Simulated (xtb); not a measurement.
**A workflow on CH5B2N (SMILES NB1BC1)**

Wanted: a structure relaxation (GFN1-xTB), then the harmonic vibrations, then the harmonic vibrations, then the harmonic vibrations, then the harmonic vibrations of CH5B2N. 

Program for the calculation: xtb 6.7.1 later snapshot.

### 1 The molecule

The species is CH5B2N (9 atoms), meant as a singlet with charge 0. As SMILES, `NB1BC1`. The coordinates come from a GFN2-xTB relaxation. This is one conformer, not always the lowest. The run starts from this shape.

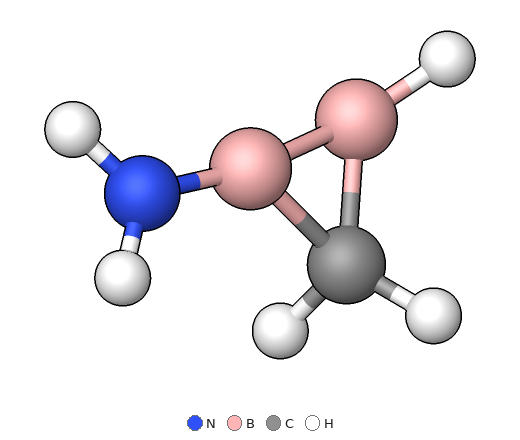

Viewed from a chosen angle; nitrogen blue, boron pink, carbon grey, hydrogen white.

### 2 A geometry optimisation at GFN1-xTB (run 1)

File .CHRG:

```
0
```

File .UHF:

```
0
```

File coord:

```
$coord
     -1.177356067426      2.319430948104     -1.776796091418  n
      0.383482122470      0.533904321991     -0.688351638156  b
      2.285037932636     -1.587899068001     -0.004988876969  b
     -0.153294583230     -1.462799198550      1.573650533021  c
     -0.923490259843      3.024657840554     -3.526701380083  h
     -2.722131585262      3.045596006014     -0.929499588920  h
      4.295536453887     -2.216573155141      0.639124272610  h
     -2.035801954059     -2.123674218854      1.099499351091  h
      0.047999043565     -1.532662373378      3.614044521563  h
$end
```

Command:

```
$ xtb coord -o vtight --gfn 1 | tee run.log
```

Standard output:

```text
* xtb version 6.7.1
[...]
          :  # basis functions                  26          :
[...]
          :  # electrons                        20          :
[...]
          :  Hamiltonian                  GFN1-xTB          :
[...]
          :  net charge                          0          :
          :  unpaired electrons                  0          :
[...]
   *** convergence criteria satisfied after 8 iterations ***
[...]
   *** GEOMETRY OPTIMIZATION CONVERGED AFTER 13 ITERATIONS ***
[...]
   *** convergence criteria satisfied after 3 iterations ***
[...]
         ::                     SUMMARY                     ::
         :::::::::::::::::::::::::::::::::::::::::::::::::::::
         :: total energy             -10.780706673804 Eh    ::
         :: gradient norm              0.000053276510 Eh/a0 ::
         :: HOMO-LUMO gap              3.104874361317 eV    ::
         ::.................................................::
         :: SCC energy               -10.950361932618 Eh    ::
         :: -> electrostatic           0.016302271956 Eh    ::
         :: repulsion energy           0.171789871721 Eh    ::
         :: dispersion energy         -0.002134612908 Eh    ::
         :: halogen bond corr.         0.000000000000 Eh    ::
         :: add. restraining           0.000000000000 Eh    ::
         :: total charge              -0.000000000000 e     ::
         :::::::::::::::::::::::::::::::::::::::::::::::::::::
[...]
        10        2.0000           -0.3797346             -10.3331 (HOMO)
        11                         -0.2656326              -7.2282 (LUMO)
[...]
          | TOTAL ENERGY              -10.780706673804 Eh   |
          | GRADIENT NORM               0.000053276510 Eh/α |
          | HOMO-LUMO GAP               3.104874361317 eV   |
           -------------------------------------------------
[...]
```

Standard error:

```text
normal termination of xtb
```

It took 0.11 s on 1 thread of Arm Neoverse N1, shared host.

The path in brief:

| step | energy from the first frame kept (eV) |
| --- | --- |
| 0 | 0.0000 |
| 1 | -0.0204 |
| 2 | -0.0281 |
| 3 | -0.0307 |
| 4 | -0.0340 |
| 5 | -0.0359 |
| 6 | -0.0379 |
| 7 | -0.0389 |
| 8 | -0.0392 |
| 9 | -0.0393 |
| 10 | -0.0393 |
| 11 | -0.0393 |
| 12 | -0.0393 |

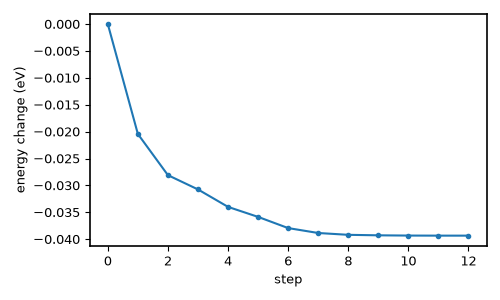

Energy along the run.

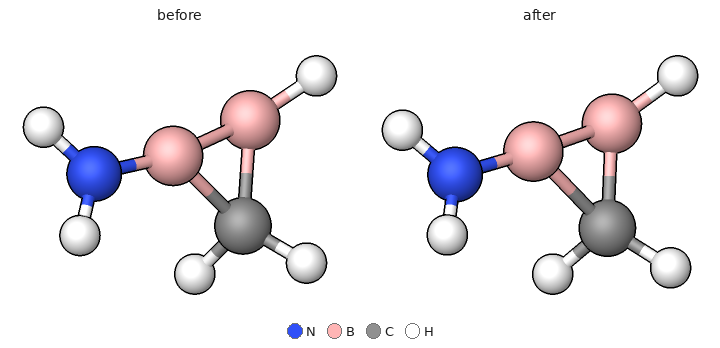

Before and after, at one scale.

After the run. Bond lengths: N1–B2 1.384 Å, B2–B3 1.539 Å, B3–C4 1.519 Å, N1–H5 1.003 Å, N1–H6 1.004 Å, B3–H7 1.175 Å, C4–H8 1.087 Å, C4–H9 1.088 Å. Angles: N1–B2–B3 172.6°, B2–B3–C4 68.5°, B2–N1–H5 122.0°, B2–N1–H6 123.7°, B2–B3–H7 141.0°, C4–B3–H7 128.6°, B3–C4–H8 126.8°, B3–C4–H9 120.2°, H5–N1–H6 114.2°, H8–C4–H9 109.2°. A long bond or contact: B2–C4 1.723 Å.

### 3 The harmonic vibrations at GFN1-xTB (run 2)

File mol.coord:

```
$coord
     -1.187787355634      2.285094624420     -1.811113517841  n
      0.477439305387      0.532921664406     -0.811920829445  b
      2.224434415819     -1.639696461077      0.018859466724  b
     -0.142636527887     -1.517790228777      1.638883878843  c
     -1.019526141497      2.935557253777     -3.584262437839  h
     -2.594197126625      3.084203110740     -0.820443494268  h
      4.318307653689     -2.026126556301      0.649820122475  h
     -2.065602935045     -1.923401044167      1.041352478236  h
     -0.010450185469     -1.730781260283      3.678805435854  h
$end
```

Command:

```
$ xtb mol.coord --hess --gfn 1 > mol.out 2> xtb.err
```

Standard output:

```text
* xtb version 6.7.1
[...]
          :  # basis functions                  26          :
[...]
          :  # electrons                        20          :
[...]
          :  Hamiltonian                  GFN1-xTB          :
[...]
          :  net charge                          0          :
          :  unpaired electrons                  0          :
[...]
   *** convergence criteria satisfied after 9 iterations ***
[...]
         ::                     SUMMARY                     ::
         :::::::::::::::::::::::::::::::::::::::::::::::::::::
         :: total energy             -10.780706673330 Eh    ::
         :: gradient norm              0.000058971359 Eh/a0 ::
         :: HOMO-LUMO gap              3.104867617956 eV    ::
         ::.................................................::
         :: SCC energy               -10.950361197871 Eh    ::
         :: -> electrostatic           0.016302212763 Eh    ::
         :: repulsion energy           0.171789137733 Eh    ::
         :: dispersion energy         -0.002134613191 Eh    ::
         :: halogen bond corr.         0.000000000000 Eh    ::
         :: add. restraining           0.000000000000 Eh    ::
         :: total charge               0.000000000000 e     ::
         :::::::::::::::::::::::::::::::::::::::::::::::::::::
[...]
        10        2.0000           -0.3797348             -10.3331 (HOMO)
        11                         -0.2656330              -7.2282 (LUMO)
[...]
          | TOTAL ENERGY              -10.780706673331 Eh   |
          | TOTAL ENTHALPY            -10.708824682399 Eh   |
          | TOTAL FREE ENERGY         -10.742080486678 Eh   |
          | GRADIENT NORM               0.000058948212 Eh/α |
[...]
```

Standard error:

```text
normal termination of xtb
```

Wall time 0.32 s (1 thread of Arm Neoverse N1, shared host).

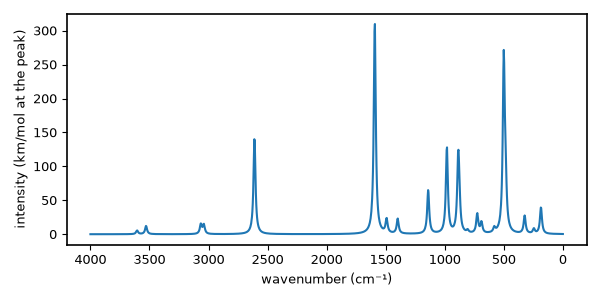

Harmonic infrared spectrum, unscaled, lines broadened by 10 cm⁻¹.

### 4 Vibrational wavenumbers at GFN1-xTB (H5, H6, H7, H8, H9 given mass 2.0141 u) (run 3)

File detailed.inp:

```
$hess
   isotope: 5,2.0141
   isotope: 6,2.0141
   isotope: 7,2.0141
   isotope: 8,2.0141
   isotope: 9,2.0141
$end
```

File struc.tmol:

```
$coord
     -1.187787355634      2.285094624420     -1.811113517841  n
      0.477439305387      0.532921664406     -0.811920829445  b
      2.224434415819     -1.639696461077      0.018859466724  b
     -0.142636527887     -1.517790228777      1.638883878843  c
     -1.019526141497      2.935557253777     -3.584262437839  h
     -2.594197126625      3.084203110740     -0.820443494268  h
      4.318307653689     -2.026126556301      0.649820122475  h
     -2.065602935045     -1.923401044167      1.041352478236  h
     -0.010450185469     -1.730781260283      3.678805435854  h
$end
```

Command:

```
$ xtb struc.tmol --gfn 1 --hess -c 0 -I detailed.inp | tee run.log
```

Standard output:

```text
* xtb version 6.7.1
[...]
          :  # basis functions                  26          :
[...]
          :  # electrons                        20          :
[...]
          :  Hamiltonian                  GFN1-xTB          :
[...]
          :  net charge                          0          :
          :  unpaired electrons                  0          :
[...]
   *** convergence criteria satisfied after 9 iterations ***
[...]
         ::                     SUMMARY                     ::
         :::::::::::::::::::::::::::::::::::::::::::::::::::::
         :: total energy             -10.780706673330 Eh    ::
         :: gradient norm              0.000058971359 Eh/a0 ::
         :: HOMO-LUMO gap              3.104867617956 eV    ::
         ::.................................................::
         :: SCC energy               -10.950361197871 Eh    ::
         :: -> electrostatic           0.016302212763 Eh    ::
         :: repulsion energy           0.171789137733 Eh    ::
         :: dispersion energy         -0.002134613191 Eh    ::
         :: halogen bond corr.         0.000000000000 Eh    ::
         :: add. restraining           0.000000000000 Eh    ::
         :: total charge               0.000000000000 e     ::
         :::::::::::::::::::::::::::::::::::::::::::::::::::::
[...]
        10        2.0000           -0.3797348             -10.3331 (HOMO)
        11                         -0.2656330              -7.2282 (LUMO)
[...]
          | TOTAL ENERGY              -10.780706673331 Eh   |
          | TOTAL ENTHALPY            -10.722615959032 Eh   |
          | TOTAL FREE ENERGY         -10.757751376784 Eh   |
          | GRADIENT NORM               0.000058948212 Eh/α |
[...]
```

Standard error:

```text
normal termination of xtb
```

It also wrote vibspectrum:

```text
$vibrational spectrum
#  mode     symmetry     wave number   IR intensity    selection rules
#                         cm**(-1)      (km*mol⁻¹)        IR
     1                      -0.00         0.00000          -
     2                      -0.00         0.00000          -
     3                      -0.00         0.00000          -
     4                       0.00         0.00000          -
     5                       0.00         0.00000          -
     6                       0.00         0.00000          -
     7        a            164.87        31.19174         YES
     8        a            213.61         3.15593         YES
     9        a            273.49        13.35256         YES
    10        a            353.54        14.11687         YES
    11        a            387.16       166.08044         YES
    12        a            434.38         8.32496         YES
    13        a            558.56         7.31695         YES
    14        a            586.26         9.37110         YES
    15        a            666.92        15.61901         YES
    16        a            696.71        58.28682         YES
    17        a            715.40        53.83264         YES
    18        a            848.35        68.74588         YES
    19        a            965.46         5.11311         YES
    20        a           1108.17        33.39584         YES
    21        a           1171.09        78.05201         YES
    22        a           1549.51       295.29629         YES
    23        a           1954.95        71.36658         YES
    24        a           2209.87         0.51663         YES
    25        a           2269.59         4.01254         YES
    26        a           2548.88        22.90507         YES
    27        a           2661.43         4.44475         YES
$end
```

Run time: 0.32 s. Hardware: 1 thread of Arm Neoverse N1, shared host.

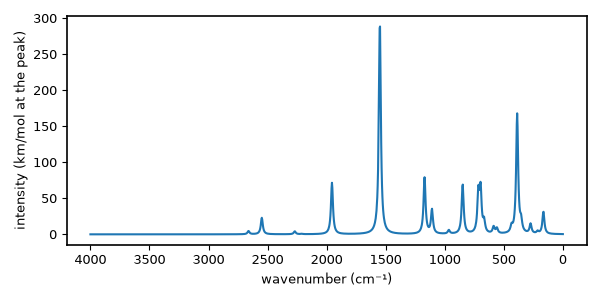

Harmonic infrared spectrum, unscaled, lines broadened by 10 cm⁻¹.

### 5 The harmonic vibrations at GFN1-xTB (H6 given mass 3.01605 u) (run 4)

File detailed.inp:

```
$chrg 0
$spin 0
$hess
   isotope: 6,3.01605
$end
```

struc.tmol is that of step 4.

Command:

```
$ xtb struc.tmol --input detailed.inp --gfn 1 --hess | tee out.txt
```

Standard output:

```text
* xtb version 6.7.1
[...]
          :  # basis functions                  26          :
[...]
          :  # electrons                        20          :
[...]
          :  Hamiltonian                  GFN1-xTB          :
[...]
          :  net charge                          0          :
          :  unpaired electrons                  0          :
[...]
   *** convergence criteria satisfied after 9 iterations ***
[...]
         ::                     SUMMARY                     ::
         :::::::::::::::::::::::::::::::::::::::::::::::::::::
         :: total energy             -10.780706673330 Eh    ::
         :: gradient norm              0.000058971359 Eh/a0 ::
         :: HOMO-LUMO gap              3.104867617956 eV    ::
         ::.................................................::
         :: SCC energy               -10.950361197871 Eh    ::
         :: -> electrostatic           0.016302212763 Eh    ::
         :: repulsion energy           0.171789137733 Eh    ::
         :: dispersion energy         -0.002134613191 Eh    ::
         :: halogen bond corr.         0.000000000000 Eh    ::
         :: add. restraining           0.000000000000 Eh    ::
         :: total charge               0.000000000000 e     ::
         :::::::::::::::::::::::::::::::::::::::::::::::::::::
[...]
        10        2.0000           -0.3797348             -10.3331 (HOMO)
        11                         -0.2656330              -7.2282 (LUMO)
[...]
          | TOTAL ENERGY              -10.780706673331 Eh   |
          | TOTAL ENTHALPY            -10.713081515999 Eh   |
          | TOTAL FREE ENERGY         -10.747011816075 Eh   |
          | GRADIENT NORM               0.000058948212 Eh/α |
[...]
```

Standard error:

```text
normal termination of xtb
```

It also wrote vibspectrum:

```text
$vibrational spectrum
#  mode     symmetry     wave number   IR intensity    selection rules
#                         cm**(-1)      (km*mol⁻¹)        IR
     1                      -0.00         0.00000          -
     2                      -0.00         0.00000          -
     3                      -0.00         0.00000          -
     4                      -0.00         0.00000          -
     5                      -0.00         0.00000          -
     6                       0.00         0.00000          -
     7        a            174.02        32.21423         YES
     8        a            233.65         3.24502         YES
     9        a            298.83        31.79716         YES
    10        a            349.18        61.02497         YES
    11        a            486.56       161.15935         YES
    12        a            569.97         7.50384         YES
    13        a            675.74         6.38821         YES
    14        a            689.84        26.15311         YES
    15        a            725.03        22.98842         YES
    16        a            814.26        16.45903         YES
    17        a            883.62        92.58236         YES
    18        a            979.99       125.46886         YES
    19        a           1127.33        33.32351         YES
    20        a           1301.02        70.39982         YES
    21        a           1399.43        32.11269         YES
    22        a           1576.38       255.19740         YES
    23        a           2193.58        20.98225         YES
    24        a           2610.77       142.29511         YES
    25        a           3039.49        13.42237         YES
    26        a           3064.97        14.21520         YES
    27        a           3574.17        12.18231         YES
$end
```

Run time: 0.32 s. Hardware: 1 thread of Arm Neoverse N1, shared host.

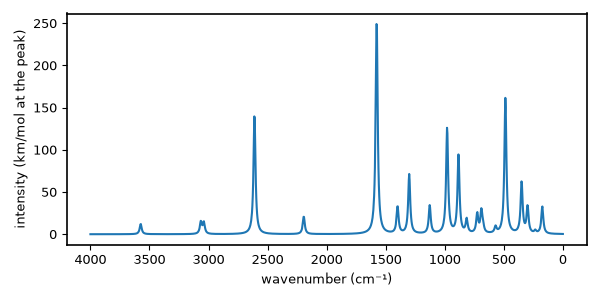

Harmonic infrared spectrum, unscaled, lines broadened by 10 cm⁻¹.

### 6 The harmonic vibrations at GFN1-xTB (H6, H7 given mass 2.0141 u) (run 5)

.CHRG is that of step 2.

.UHF is that of step 2.

File xcontrol:

```
$hess
   isotope: 6,2.0141
   isotope: 7,2.0141
$end
```

struc.tmol is that of step 5.

Command:

```
$ xtb struc.tmol --hess --gfn 1 -I xcontrol > xtb.out
```

Standard output:

```text
* xtb version 6.7.1
[...]
          :  # basis functions                  26          :
[...]
          :  # electrons                        20          :
[...]
          :  Hamiltonian                  GFN1-xTB          :
[...]
          :  net charge                          0          :
          :  unpaired electrons                  0          :
[...]
   *** convergence criteria satisfied after 9 iterations ***
[...]
         ::                     SUMMARY                     ::
         :::::::::::::::::::::::::::::::::::::::::::::::::::::
         :: total energy             -10.780706673330 Eh    ::
         :: gradient norm              0.000058971359 Eh/a0 ::
         :: HOMO-LUMO gap              3.104867617956 eV    ::
         ::.................................................::
         :: SCC energy               -10.950361197871 Eh    ::
         :: -> electrostatic           0.016302212763 Eh    ::
         :: repulsion energy           0.171789137733 Eh    ::
         :: dispersion energy         -0.002134613191 Eh    ::
         :: halogen bond corr.         0.000000000000 Eh    ::
         :: add. restraining           0.000000000000 Eh    ::
         :: total charge               0.000000000000 e     ::
         :::::::::::::::::::::::::::::::::::::::::::::::::::::
[...]
        10        2.0000           -0.3797348             -10.3331 (HOMO)
        11                         -0.2656330              -7.2282 (LUMO)
[...]
          | TOTAL ENERGY              -10.780706673331 Eh   |
          | TOTAL ENTHALPY            -10.714083153558 Eh   |
          | TOTAL FREE ENERGY         -10.748130555164 Eh   |
          | GRADIENT NORM               0.000058948212 Eh/α |
[...]
```

Standard error:

```text
normal termination of xtb
```

It took 0.32 s on 1 thread of Arm Neoverse N1, shared host.

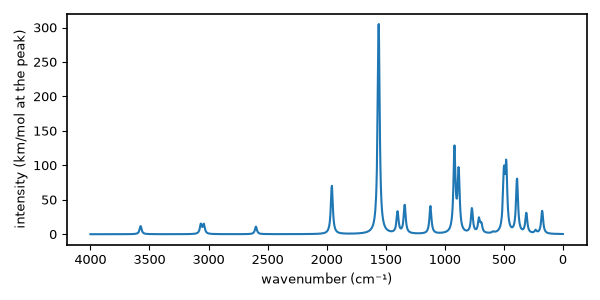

Harmonic infrared spectrum, unscaled, lines broadened by 10 cm⁻¹.

### 7 Summary of results

| quantity | value |
| --- | --- |
| run 1, GFN1-xTB: total energy at the end | -10.78071 Eh |
| run 1, GFN1-xTB: dipole moment | 3.44 D |
| run 1, GFN1-xTB: HOMO energy | -10.33 eV |
| run 1, GFN1-xTB: LUMO energy | -7.23 eV |
| run 1, GFN1-xTB: HOMO–LUMO gap | 3.10 eV |
| run 1, GFN1-xTB: dispersion energy | -5.60 kJ/mol |
| run 2, GFN1-xTB: lowest harmonic wavenumber | 185 cm⁻¹ |
| run 2, GFN1-xTB: highest harmonic wavenumber | 3605 cm⁻¹ |
| run 2, GFN1-xTB: zero-point energy | 172.0 kJ/mol |
| run 3, GFN1-xTB: lowest harmonic wavenumber | 165 cm⁻¹ |
| run 3, GFN1-xTB: highest harmonic wavenumber | 2661 cm⁻¹ |
| run 3, GFN1-xTB: zero-point energy | 133.6 kJ/mol |
| run 4, GFN1-xTB: lowest harmonic wavenumber | 174 cm⁻¹ |
| run 4, GFN1-xTB: highest harmonic wavenumber | 3574 cm⁻¹ |
| run 4, GFN1-xTB: zero-point energy | 160.1 kJ/mol |
| run 5, GFN1-xTB: lowest harmonic wavenumber | 175 cm⁻¹ |
| run 5, GFN1-xTB: highest harmonic wavenumber | 3575 cm⁻¹ |
| run 5, GFN1-xTB: zero-point energy | 157.3 kJ/mol |

What this shows: The optimisation (run 1, GFN1-xTB) took 13 steps and changed the energy by -0.039 eV. Mulliken charges (run 1, GFN1-xTB) run from -0.45 on N1 to +0.21 on H6. All 21 modes are real, so the shape is a minimum at this level. Mulliken charges (run 2, GFN1-xTB) run from -0.45 on N1 to +0.21 on H6. Mulliken charges (run 5, GFN1-xTB) run from -0.45 on N1 to +0.21 on H6.
